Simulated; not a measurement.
# Hafnium, beta-Sn type under PBEsol: from relaxation to bulk modulus

Aim: take hafnium in the beta-Sn type structure, relax it, solve it on a dense k-mesh, then scale the cell to 7 volumes from 88 to 112 % of the relaxed one and try a fit of the equation of state. Spin polarisation is left out. The k-meshes are 12×12×8 for the relaxation; 20×20×19 for the dense run; 14×14×13 for the volumes.

Program: an electronic-structure code. Level of theory: DFT PBEsol, plane waves (420 eV) with PAW, scalar-relativistic; the PAW data stem from PBE, with regenerated cores. These are calculated values, not measurements.

### 1 The structure to begin with

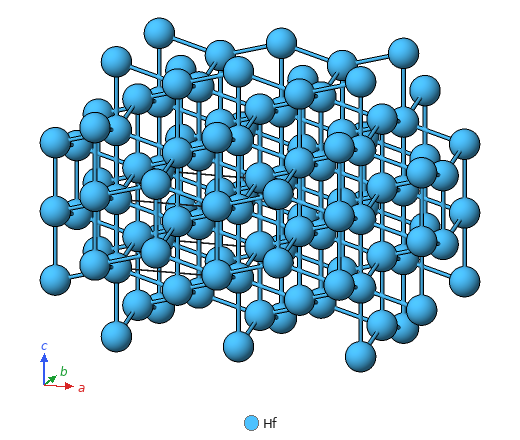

Start, viewed slightly off an axis; hafnium blue. 2×1×2 conventional cells are drawn; the run uses a primitive one. Any atoms on the faces are drawn again on the opposite ones, and bonded neighbours outside are added.

Coordinates:

```xyz
2
Lattice="-2.7815 2.7815 1.5187 2.7815 -2.7815 1.5187 2.7815 2.7815 -1.5187" Properties=species:S:1:pos:R:3 pbc="T T T"
Hf    0.0000    0.0000    0.0000
Hf    0.0000    2.7815    0.7593
```

### 2 Relaxing cell and atoms

File input.yaml:

```yaml
crystal:
  lattice:
    - [-2.7814895756, 2.7814895756, 1.5186933083]
    - [2.7814895756, -2.7814895756, 1.5186933083]
    - [2.7814895756, 2.7814895756, -1.5186933083]
  atoms:
    - { symbol: Hf, position: [0.0, 0.0, 0.0] }
    - { symbol: Hf, position: [0.75, 0.25, 0.5] }
hamiltonian:
  xc: pbesol
  pseudopotentials:
    kind: paw
    paw:
      Hf: "pseudopotentials/Hf.paw"
basis:
  ecutwfc: 420
  fft_grid_basis: typed
kpoints:
  mp_grid: { grid: [12, 12, 8], shift: [0, 0, 0] }
magnetization:
  spin_polarized: false
scf:
  occupations: { method: fermi_dirac, width: 0.1 }
relax:
  max_steps: 60
  f_tol: 0.01
  cell: {}
```

The program printed:

```text
Warning: <dir> the record states the generating functional pbe (its physics header spells it `PBE`), which answers neither for hamiltonian.xc's functional nor for the pbesol family's — results may be inconsistent (PPs are generated against a specific XC)
Warning: crystal.symmetry: narrowed to the stabiliser of the k-point mesh — unitary ops 16 → 4; excluded 12 operations that carry a point of the 12×12×8 mesh (shift [0, 0, 0]) off the mesh (the run samples exactly the mesh kpoints.mp_grid names, as under crystal.symmetry.detect: false, and its converged state has the mesh's symmetry, not the crystal's; ε∞, the Born charges and the force constants of a linear response (`dielectric:` by the response, `phonons.method: dfpt`) are averaged over those of the crystal's operations that the state keeps within a tolerance, where `mesh_tensors`, `unaveraged_element` or `gamma_mean_max_change_ev_ang2` stands beside them; a row that `dielectric.field_direction` solves alone is averaged likewise, with nothing beside; a Γ-centred mesh of equal divisions is mapped onto itself by every operation and keeps the whole group, as does a half-shifted one under kpoints.further_shifts: images)
Warning: RAYON_NUM_THREADS=2 ignored (pool sized by the plan → 2); use --threads N
Engine: dft, x86_64-unknown-linux-gnu
Pseudopotentials: kind: paw
Pseudopotential: Hf, paw, valence charge 26, recommended cutoff 420 eV (normal), <dir>
Functional definition: PBEsol
  exchange = pbesol_x
  correlation = pbesol_c
Crystal: 2 atoms, lattice volume = 46.999 Å³
Basis set: ecut = 420 eV, 893 PW (Γ), exchange–correlation on 60×60×60 points (8 copies of the dense FFT grid, shifted against one another)
Bands: 32, of which v1, the nominal top of the filled ones, is band 26 counted from 1 (25 counted from 0)
Symmetry: 4 space group operations
k-points: 320 of 1152
Non-local potential: Hf, projectors of the file, l = 0: 3, l = 1: 2, l = 2: 2, l = 3: 3
PAW form: soft (Blöchl's): semilocal exchange-correlation on the pseudo side does not see the compensation charge
PAW frozen core: Hf, regenerated for the run's functional, and the local potential with it (the file was generated under x = pbe(κ = 0.804, μ = 0.2195149727645171), c = pbe(β = 0.06672455060314922))
PAW one-centre angular grid: Hf, 590 points (default); XC on 64 Gauss nodes
Initial density: superposition of atomic densities (neutral atoms: chi_scale 0, normalization atom), corrected by the library's trained network
Initial wavefunctions: pseudopotential atomic-orbital guess
Functional: x = pbesol(κ = 0.804, μ = 0.12345679012345678), c = pbesol(β = 0.046)
SCF iter   1: F=—  HF=-31194.750500 eV  |F-HF|=—  |Δ(HF+E_count)|=         —  Δρ=4.25e-3  dr2=5.06e-3  ethr=1.77e-3  ⟨swp⟩=4.8  Hψ=33879  notcnv=0  defer=4
preconditioner: auto → Kerker (q_TF=auto, 2.775 Å⁻¹)  [metal: Δε(μ)=0.024 eV  Ē_g=17.352 eV  σ=0.100 eV  W_gap=0.06  n_scr=16 (ndim 8)  ℏωp=37.5 eV  f_vac=0.000  D(μ)=2.49/eV (n_scr^D=16)]
SCF iter   2: F=—  HF=-31194.750616 eV  |F-HF|=—  |Δ(HF+E_count)|=   1.17e-4  Δρ=2.53e-3  dr2=1.83e-3  ethr=9.74e-6  ⟨swp⟩=2.1  Hψ=15066  notcnv=0  defer=7
SCF iter   3: F=—  HF=-31194.750775 eV  |F-HF|=—  |Δ(HF+E_count)|=   1.59e-4  Δρ=4.85e-4  dr2=8.74e-5  ethr=3.52e-6  ⟨swp⟩=2.9  Hψ=18968  notcnv=0  defer=7
SCF iter   4: F=—  HF=-31194.750698 eV  |F-HF|=—  |Δ(HF+E_count)|=   7.71e-5  Δρ=2.40e-4  dr2=2.19e-5  ethr=1.68e-7  ⟨swp⟩=2.0  Hψ=18727  notcnv=0  defer=7
SCF iter   5: F=—  HF=-31194.750677 eV  |F-HF|=—  |Δ(HF+E_count)|=   2.09e-5  Δρ=6.66e-5  dr2=1.63e-6  ethr=4.21e-8  ⟨swp⟩=2.0  Hψ=17159  notcnv=0  defer=7
SCF iter   6: F=-31194.750677 eV  HF=-31194.750677 eV  |F-HF|=2.61e-8  |Δ(HF+E_count)|=   9.30e-8  Δρ=1.40e-5  dr2=7.13e-8  ethr=1.92e-10  ⟨swp⟩=4.3  Hψ=52039  notcnv=0
SCF 1 converged in 6 iterations: F = -31194.750677 eV  dr2 = 7.13e-8
relax step   1: F+E_penalty+E_count = -31194.75067695 eV  Δ(F+E_penalty+E_count) = +0.000e0 eV  max|allowed force component| = 9.744e-4 eV/Å  Δτ_max = 0.0000 Å  P = -4.750 GPa  Ω = 46.999 Å³  (6 SCF iters, dr2 threshold 1.00e-7 eV, accepted)
[... from here on, the SCF cycles and remarks between the steps are left out ...]
relax step   2: F+E_penalty+E_count = -31194.74716386 eV  Δ(F+E_penalty+E_count) = +3.513e-3 eV  max|allowed force component| = 1.972e-3 eV/Å  Δτ_max = 0.0004 Å  P = +5.928 GPa  Ω = 41.983 Å³  energy of the carried Pulay correction = +1.063e-3 eV  (7 SCF iters, dr2 threshold 2.00e-7 eV, rejected (line search))
relax step   3: F+E_penalty+E_count = -31194.79174651 eV  Δ(F+E_penalty+E_count) = -4.107e-2 eV  max|allowed force component| = 3.710e-3 eV/Å  Δτ_max = 0.0006 Å  P = -0.392 GPa  Ω = 44.630 Å³  energy of the carried Pulay correction = +4.873e-4 eV  (9 SCF iters, accepted)
relax step   4: F+E_penalty+E_count = -31194.79210948 eV  Δ(F+E_penalty+E_count) = -3.630e-4 eV  max|allowed force component| = 7.747e-3 eV/Å  Δτ_max = 0.0011 Å  P = +0.034 GPa  Ω = 44.426 Å³  energy of the carried Pulay correction = +5.303e-4 eV  (5 SCF iters, dr2 threshold 2.00e-7 eV, accepted)
relax step   5: F+E_penalty+E_count = -31194.79568338 eV  Δ(F+E_penalty+E_count) = -3.574e-3 eV  max|allowed force component| = 4.550e-2 eV/Å  Δτ_max = 0.0094 Å  P = +0.489 GPa  Ω = 44.220 Å³  energy of the carried Pulay correction = +5.737e-4 eV  (6 SCF iters, dr2 threshold 6.97e-8 eV, accepted)
relax step   6: F+E_penalty+E_count = -31194.84423347 eV  Δ(F+E_penalty+E_count) = -4.855e-2 eV  max|allowed force component| = 1.610e-1 eV/Å  Δτ_max = 0.0290 Å  P = +2.181 GPa  Ω = 43.579 Å³  energy of the carried Pulay correction = +7.096e-4 eV  (7 SCF iters, dr2 threshold 2.00e-7 eV, accepted)
relax step   7: F+E_penalty+E_count = -31194.93510758 eV  Δ(F+E_penalty+E_count) = -9.087e-2 eV  max|allowed force component| = 1.345e-1 eV/Å  Δτ_max = 0.0269 Å  P = +3.985 GPa  Ω = 43.008 Å³  energy of the carried Pulay correction = +8.313e-4 eV  (7 SCF iters, dr2 threshold 2.00e-7 eV, accepted)
relax step   8: F+E_penalty+E_count = -31195.05695535 eV  Δ(F+E_penalty+E_count) = -1.218e-1 eV  max|allowed force component| = 2.980e-2 eV/Å  Δτ_max = 0.0211 Å  P = +5.100 GPa  Ω = 42.804 Å³  energy of the carried Pulay correction = +8.747e-4 eV  (7 SCF iters, dr2 threshold 2.00e-7 eV, accepted)
relax step   9: F+E_penalty+E_count = -31195.22870326 eV  Δ(F+E_penalty+E_count) = -1.717e-1 eV  max|allowed force component| = 7.178e-2 eV/Å  Δτ_max = 0.0035 Å  P = +3.184 GPa  Ω = 43.395 Å³  energy of the carried Pulay correction = +7.503e-4 eV  (6 SCF iters, dr2 threshold 2.00e-7 eV, accepted)
relax step  10: F+E_penalty+E_count = -31195.42848702 eV  Δ(F+E_penalty+E_count) = -1.998e-1 eV  max|allowed force component| = 1.262e-1 eV/Å  Δτ_max = 0.0009 Å  P = +0.905 GPa  Ω = 44.003 Å³  energy of the carried Pulay correction = +6.242e-4 eV  (6 SCF iters, dr2 threshold 2.00e-7 eV, accepted)
relax step  11: F+E_penalty+E_count = -31195.56854115 eV  Δ(F+E_penalty+E_count) = -1.401e-1 eV  max|allowed force component| = 2.593e-3 eV/Å  Δτ_max = 0.0182 Å  P = +3.063 GPa  Ω = 42.966 Å³  energy of the carried Pulay correction = +8.543e-4 eV  (8 SCF iters, dr2 threshold 2.00e-7 eV, accepted)
relax step  12: F+E_penalty+E_count = -31195.60332237 eV  Δ(F+E_penalty+E_count) = -3.478e-2 eV  max|allowed force component| = 1.791e-3 eV/Å  Δτ_max = 0.0059 Å  P = -1.439 GPa  Ω = 44.057 Å³  energy of the carried Pulay correction = +6.370e-4 eV  (8 SCF iters, dr2 threshold 2.00e-7 eV, accepted)
relax step  13: F+E_penalty+E_count = -31195.60622206 eV  Δ(F+E_penalty+E_count) = -2.900e-3 eV  max|allowed force component| = 4.767e-2 eV/Å  Δτ_max = 0.0015 Å  P = -0.484 GPa  Ω = 43.713 Å³  energy of the carried Pulay correction = +7.111e-4 eV  (7 SCF iters, dr2 threshold 2.00e-7 eV, accepted)
relax step  14: F+E_penalty+E_count = -31195.61221781 eV  Δ(F+E_penalty+E_count) = -5.996e-3 eV  max|allowed force component| = 6.961e-2 eV/Å  Δτ_max = 0.0118 Å  P = -0.207 GPa  Ω = 43.325 Å³  energy of the carried Pulay correction = +7.935e-4 eV  (6 SCF iters, dr2 threshold 2.00e-7 eV, accepted)
relax step  15: F+E_penalty+E_count = -31195.61832281 eV  Δ(F+E_penalty+E_count) = -6.105e-3 eV  max|allowed force component| = 8.090e-2 eV/Å  Δτ_max = 0.0079 Å  P = -0.266 GPa  Ω = 43.185 Å³  energy of the carried Pulay correction = +8.213e-4 eV  (6 SCF iters, dr2 threshold 2.00e-7 eV, accepted)
relax step  16: F+E_penalty+E_count = -31195.66223193 eV  Δ(F+E_penalty+E_count) = -4.391e-2 eV  max|allowed force component| = 3.530e-3 eV/Å  Δτ_max = 0.0413 Å  P = +0.601 GPa  Ω = 42.397 Å³  energy of the carried Pulay correction = +9.790e-4 eV  (8 SCF iters, dr2 threshold 2.00e-7 eV, accepted)
relax step  17: F+E_penalty+E_count = -31195.71794112 eV  Δ(F+E_penalty+E_count) = -5.571e-2 eV  max|allowed force component| = 1.731e-1 eV/Å  Δτ_max = 0.0075 Å  P = +1.081 GPa  Ω = 42.070 Å³  energy of the carried Pulay correction = +1.053e-3 eV  (7 SCF iters, dr2 threshold 2.00e-7 eV, accepted)
relax step  18: F+E_penalty+E_count = -31195.73672534 eV  Δ(F+E_penalty+E_count) = -1.878e-2 eV  max|allowed force component| = 7.132e-2 eV/Å  Δτ_max = 0.0319 Å  P = +1.112 GPa  Ω = 41.800 Å³  energy of the carried Pulay correction = +1.108e-3 eV  (8 SCF iters, dr2 threshold 2.00e-7 eV, accepted)
relax step  19: F+E_penalty+E_count = -31195.74960219 eV  Δ(F+E_penalty+E_count) = -1.288e-2 eV  max|allowed force component| = 3.810e-3 eV/Å  Δτ_max = 0.0006 Å  P = -0.017 GPa  Ω = 42.315 Å³  energy of the carried Pulay correction = +9.862e-4 eV  (7 SCF iters, dr2 threshold 2.00e-7 eV, accepted)
relax step  20: F+E_penalty+E_count = -31195.74974801 eV  Δ(F+E_penalty+E_count) = -1.458e-4 eV  max|allowed force component| = 3.191e-4 eV/Å  Δτ_max = 0.0001 Å  P = -0.042 GPa  Ω = 42.323 Å³  energy of the carried Pulay correction = +9.827e-4 eV  (4 SCF iters, dr2 threshold 1.50e-7 eV, accepted)
relax step  21: F+E_penalty+E_count = -31195.74976335 eV  Δ(F+E_penalty+E_count) = -1.535e-5 eV  max|allowed force component| = 1.831e-5 eV/Å  Δτ_max = 0.0001 Å  P = -0.001 GPa  Ω = 42.316 Å³  energy of the carried Pulay correction = +9.838e-4 eV  (4 SCF iters, dr2 threshold 5.57e-8 eV, accepted)
relax step  22: F+E_penalty+E_count = -31195.79488057 eV  Δ(F+E_penalty+E_count) = -4.512e-2 eV  max|allowed force component| = 2.324e-5 eV/Å  Δτ_max = 0.0000 Å  P = +1.522 GPa  Ω = 42.316 Å³  stress off target by 4.11e0 GPa  SCF on the basis re-selected at this cell (its energy is not comparable with the rows above)  (8 SCF iters)
relax step  23: F+E_penalty+E_count = -31195.80728197 eV  Δ(F+E_penalty+E_count) = -1.240e-2 eV  max|allowed force component| = 5.837e-3 eV/Å  Δτ_max = 0.0012 Å  P = +0.322 GPa  Ω = 42.772 Å³  energy of the carried Pulay correction = -1.003e-4 eV  (6 SCF iters, dr2 threshold 2.00e-7 eV, accepted)
relax step  24: F+E_penalty+E_count = -31195.80438002 eV  Δ(F+E_penalty+E_count) = +2.902e-3 eV  max|allowed force component| = 3.355e-3 eV/Å  Δτ_max = 0.0008 Å  P = -0.935 GPa  Ω = 43.294 Å³  energy of the carried Pulay correction = -2.032e-4 eV  (6 SCF iters, dr2 threshold 2.00e-7 eV, rejected (line search))
relax step  25: F+E_penalty+E_count = -31195.80945965 eV  Δ(F+E_penalty+E_count) = -2.178e-3 eV  max|allowed force component| = 1.743e-3 eV/Å  Δτ_max = 0.0014 Å  P = +0.045 GPa  Ω = 42.880 Å³  energy of the carried Pulay correction = -1.158e-4 eV  (9 SCF iters, accepted)
relax step  26: F+E_penalty+E_count = -31195.80946953 eV  Δ(F+E_penalty+E_count) = -9.882e-6 eV  max|allowed force component| = 4.494e-4 eV/Å  Δτ_max = 0.0004 Å  P = -0.000 GPa  Ω = 42.898 Å³  energy of the carried Pulay correction = -1.197e-4 eV  (5 SCF iters, dr2 threshold 2.77e-8 eV, accepted)
relax step  27: F+E_penalty+E_count = -31195.80959374 eV  Δ(F+E_penalty+E_count) = -1.242e-4 eV  max|allowed force component| = 3.941e-4 eV/Å  Δτ_max = 0.0000 Å  P = -0.002 GPa  Ω = 42.898 Å³  stress off target by 9.20e-3 GPa  SCF on the basis re-selected at this cell (its energy is not comparable with the rows above)  (6 SCF iters)
basis re-selected at this cell: Δ(F+E_penalty+E_count) = -1.242e-4 eV, ΔP = -0.002 GPa vs the last step (what re-selecting the basis moved, of the pressure what is left beyond the Pulay correction that the steps carried, after the strain that the cell walked since its last selection, with what the two solves' SCF thresholds leave and, on support functions, any second-order correction that the steps lacked; it is no measure of the basis error at this ecutwfc). This SCF's stress stands 9.20e-3 GPa from its target on what of the cell is left free (relax.cell.stress_tol is 5.00e-2 GPa) and its largest allowed force component is 3.94e-4 eV/Å (relax.f_tol is 1.00e-2 eV/Å): within both
SCF converged after 6 iterations
Free energy (F): -31195.809594 eV
Harris-Foulkes:  -31195.809594 eV  (|F-HF|=7.28e-12)
Internal energy: -31195.703743 eV  (E = F + TS)
E sigma→0 (E₀):  -31195.756668 eV
Entropy (-TS):   -0.105851 eV (-52.925 meV/atom)
Fermi energy:    20.396007 eV
--- Per-component energies (eV) ---
  E_band       = 119.182699
  E_kinetic    = 853.272403
  E_local      = -9954.122061  (includes V_loc(G=0)·N_el)
  E_nonlocal   = -2477.156920
  E_hartree    = 4697.243303
  E_xc         = -596.668189
  E_vxc        = -533.486662  (∫ρ·V_xc dr)
  E_paw        = -13615.362160  (= ΣΔE_a)
  E_vpaw       = 2836.189253  (= ΣTr[D̂ρ^β])
  E_aug_tail   = -0.000003  (compensation charges beyond the density's cutoff)
  E_ewald      = -10105.412299
  E_core_change = 2.502183  (= ΣΔE_core)
  E_smearing   = -0.105851  (= −TS)
  E_closure    = -0.000000  (closes the sum)
  Σ components = -31195.809594   (vs F -31195.809594, Δ=0.00e0)
--- Forces (eV/Å), atoms counted from 1 ---
  atom   1  Hf    -0.00039410     0.00039410     0.00000000
  atom   2  Hf     0.00039410    -0.00039410    -0.00000000
  max |Σ_I F_I| component: 0.00e0 eV/Å
--- Stress (GPa, compression-positive) ---
       -0.000642      -0.004571       0.002614
       -0.004571      -0.000642       0.002614
        0.002614       0.002614      -0.005765
  P = ⅓ Tr σ = -0.0023 GPa (-0.023 kbar)
--- Relaxed structure (25 steps of the walk, 23 accepted, 2 SCFs on fresh bases) ---
  F+E_penalty+E_count = -31195.80959374 eV   max|allowed force component| = 3.941e-4 eV/Å   (the final SCF, on the basis selected at the relaxed cell)
  cell:  # Å, volume = 42.8978 Å³
    - [-3.6285469082639104, 3.627039943780196, 1.5405190861671147]
    - [3.627039943780196, -3.6285469082639104, 1.5405190861671147]
    - [1.9197145058565281, 1.9197145058565281, -1.5432790943790051]
  atoms:
    - { symbol: Hf, position: [-8.591187814237454e-5, 8.591187814237518e-5, 6.505208514634271e-19] }
    - { symbol: Hf, position: [0.7500859118781424, 0.24991408812185767, 0.4999999999999999] }
```

Run time: 2.9 min. Hardware: 2 threads of Intel Xeon 6975P-C (Granite Rapids), shared host; peak memory 0.7 GiB.

Relaxation path:

```csv
step,energy change (meV/atom),largest force (eV/Å),pressure (GPa),volume (Å³/atom),accepted
1,0.00,0.0010,-4.75,23.499,yes
2,1.76,0.0020,5.93,20.991,no
3,-20.53,0.0037,-0.39,22.315,yes
4,-20.72,0.0077,0.03,22.213,yes
5,-22.50,0.0455,0.49,22.110,yes
6,-46.78,0.1610,2.18,21.789,yes
7,-92.22,0.1345,3.99,21.504,yes
8,-153.14,0.0298,5.10,21.402,yes
9,-239.01,0.0718,3.18,21.697,yes
10,-338.91,0.1262,0.90,22.001,yes
11,-408.93,0.0026,3.06,21.483,yes
12,-426.32,0.0018,-1.44,22.029,yes
13,-427.77,0.0477,-0.48,21.856,yes
14,-430.77,0.0696,-0.21,21.663,yes
15,-433.82,0.0809,-0.27,21.593,yes
16,-455.78,0.0035,0.60,21.198,yes
17,-483.63,0.1731,1.08,21.035,yes
18,-493.02,0.0713,1.11,20.900,yes
19,-499.46,0.0038,-0.02,21.157,yes
20,-499.54,0.0003,-0.04,21.162,yes
21,-499.54,0.0000,0.00,21.158,yes
22,-522.10,0.0000,1.52,21.158,yes
23,-528.30,0.0058,0.32,21.386,yes
24,-526.85,0.0034,-0.93,21.647,no
25,-529.39,0.0017,0.04,21.440,yes
26,-529.40,0.0004,0.00,21.449,yes
27,-529.46,0.0004,0.00,21.449,yes
```

Steps that repeat a cell are solved on a basis chosen anew, so their changes of energy are no gain of the relaxation.

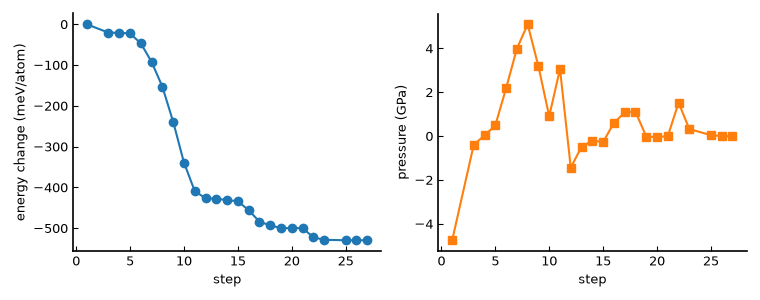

Energy and pressure over the accepted steps.

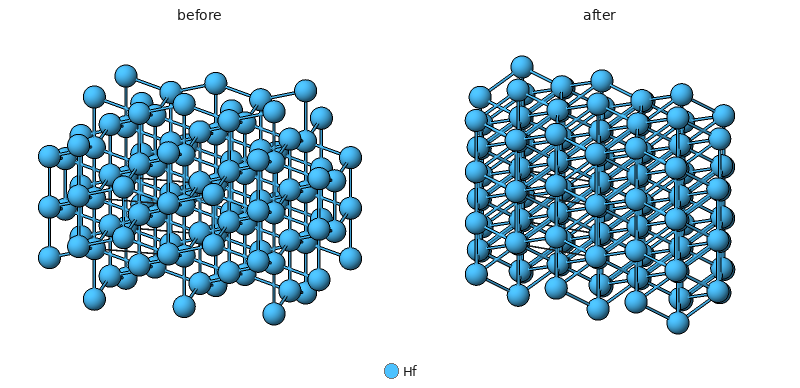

Start and end of the relaxation side by side. The cells drawn are those of the first picture.

The cell of the run, before and after:

|  | before | after | change |
| --- | --- | --- | --- |
| a (Å) | 4.217 | 5.357 | +27.0 % |
| b (Å) | 4.217 | 5.357 | +27.0 % |
| c (Å) | 4.217 | 3.123 | -25.9 % |
| α (°) | 97.45 | 98.18 | +0.7 % |
| β (°) | 97.45 | 98.18 | +0.7 % |
| γ (°) | 137.78 | 146.57 | +6.4 % |
| volume (Å³/atom) | 23.499 | 21.449 | -8.7 % |
| shortest distance (Å) | 2.883 | 3.002 | +4.1 % |
| space group (spins left aside) | I4_1/amd | Fddd | changed |

### 3 Dense single point

File input.yaml:

```yaml
crystal:
  lattice:
    - [-3.6285469083, 3.6270399438, 1.5405190862]
    - [3.6270399438, -3.6285469083, 1.5405190862]
    - [1.9197145059, 1.9197145059, -1.5432790944]
  atoms:
    - { symbol: Hf, position: [0.9999140881, 8.59119e-05, 0.0] }
    - { symbol: Hf, position: [0.7500859119, 0.2499140881, 0.5] }
hamiltonian:
  xc: pbesol
  pseudopotentials:
    kind: paw
    paw:
      Hf: "pseudopotentials/Hf.paw"
basis:
  ecutwfc: 420
  fft_grid_basis: typed
kpoints:
  mp_grid: { grid: [20, 20, 19], shift: [0, 0, 0] }
magnetization:
  spin_polarized: false
scf:
  occupations: { method: fermi_dirac, width: 0.1 }
output:
  write_density: true
  write_potential: true
  elf: true
  volumetric_format: npy
```

The program printed, cut to the lines that bear on the results:

```text
Warning: <dir> the record states the generating functional pbe (its physics header spells it `PBE`), which answers neither for hamiltonian.xc's functional nor for the pbesol family's — results may be inconsistent (PPs are generated against a specific XC)
Warning: RAYON_NUM_THREADS=2 ignored (pool sized by the plan → 2); use --threads N
[...]
[... 3 set-up lines as earlier in the session ...]
[...]
Crystal: 2 atoms, lattice volume = 42.898 Å³
Basis set: ecut = 420 eV, 825 PW (Γ)
Bands: 32, of which v1, the nominal top of the filled ones, is band 26 counted from 1 (25 counted from 0)
[... 1 set-up line as earlier in the session ...]
Space group: C2/c (ITA 15), of the structure as read, at distance tolerance 3.5e-5 Å
k-points: 2001 of 7600
[...]
SCF iter   1: F=—  HF=-31195.811457 eV  |F-HF|=—  |Δ(HF+E_count)|=         —  Δρ=5.52e-3  dr2=1.08e-2  ethr=1.77e-3  ⟨swp⟩=4.8  Hψ=213419  notcnv=0
[...]
SCF iter   6: F=-31195.808929 eV  HF=-31195.808929 eV  |F-HF|=2.73e-8  |Δ(HF+E_count)|=   1.31e-8  Δρ=1.22e-5  dr2=4.42e-8  ethr=1.92e-10  ⟨swp⟩=2.7  Hψ=219498  notcnv=0
[...]
SCF converged after 6 iterations
Free energy (F): -31195.808929 eV
[...]
E sigma→0 (E₀):  -31195.755623 eV
Entropy (-TS):   -0.106613 eV (-53.306 meV/atom)
Fermi energy:    20.397725 eV
[...]
--- Band table (eV; the first three rows and the last of 2001) ---
[...]
```

Wall time 36 s (2 threads of Intel Xeon 6975P-C (Granite Rapids), shared host); peak memory 1.9 GiB.

Axes a, b and c in the maps are those of this run's conventional cell (a, b, c = 3.081, 5.428, 10.261 Å).

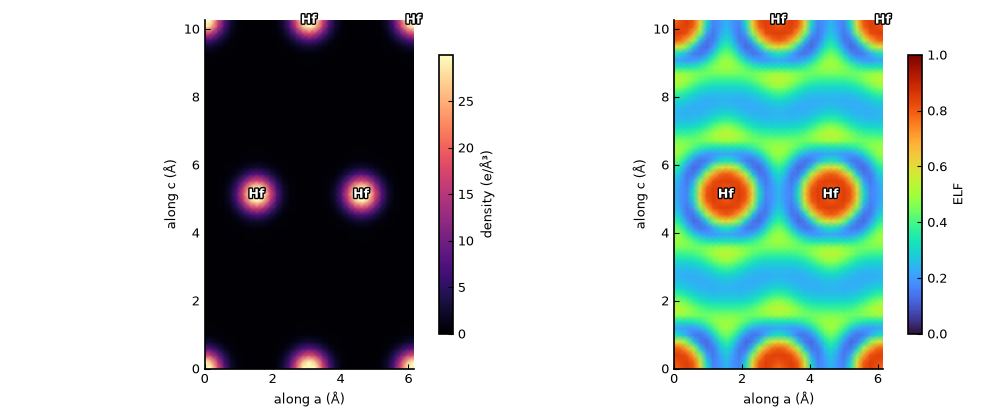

Density (left) and ELF (right) in a lattice plane of the grid's cell (edges 3.08 and 10.26 Å, at 0.000 of the third edge), which holds Hf. Only atoms in the plane are labelled; the density scale stops at 29.98 e/Å³. Both are smooth fields of the valence electrons: close to the nuclei they are not physical.

The highest ELF values outside the cores: 0.59 between the atoms, 1.8 Å from Hf.

[end of part 1 of 2]
